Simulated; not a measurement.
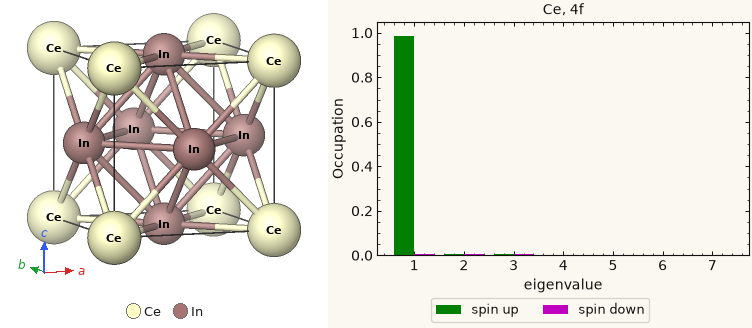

Eigenvalues of the local occupation matrix of the f shell (Löwdin-orthogonalised atomic projectors). The structure is drawn too.

System: CeIn3, space group Pm-3m (No. 221), 4 atoms in the cell, AuCu3 type.

Computed with an electronic-structure code: DFT PBE+U, scalar-relativistic, plane waves, PAW, Ueff = 5 eV on Ce f, spin-polarised, 6×6×6 k mesh.

### What configuration do these occupations show?

Counting eigenvalues over 0.6 as filled, Ce has 1 filled f state (f¹), 1 up and 0 down; the eigenvalues sum to 1.0.

The run may have settled in a state above the lowest, so this need not be the ground state. The occupations of the open shells lower the symmetry of the state.

Run time: the PBE+U single point behind this (4 atoms in its input) took 26 s of wall time on 2 threads of Arm Neoverse V1, with a peak memory of 0.62 GiB. The host was shared with other jobs. The program was a development build.
